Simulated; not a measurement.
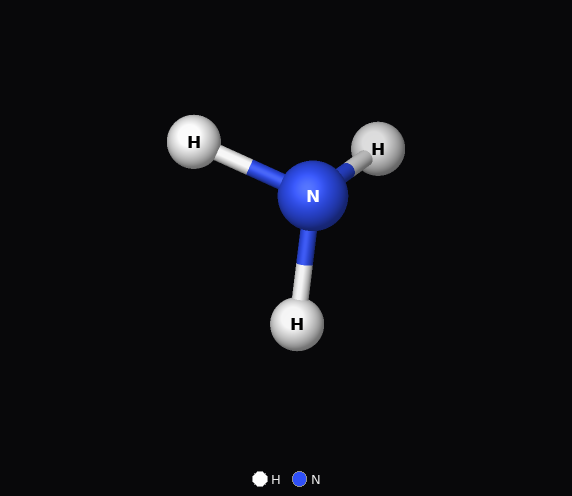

The picture shows a molecular structure as a ball-and-stick model.

The geometry was computed by an optimisation with PBE0-D4/def2-TZVP.

### What is the molecular formula?

NH3, 4 atoms: 1 nitrogen and 3 hydrogen.

### Count the bonded pairs by element.

3 N–H. Sticks follow a distance rule.

### Give the symmetry (Schoenflies symbol).

C3v.

### How many atoms are distinct by symmetry?

2: 3 H, 1 N.

Run time: the PBE0-D4/def2-TZVP relaxation behind this (4 atoms in its input) took 0.7 s on 4 threads of Arm Neoverse V2. The host was shared with other jobs. The program was a development build.
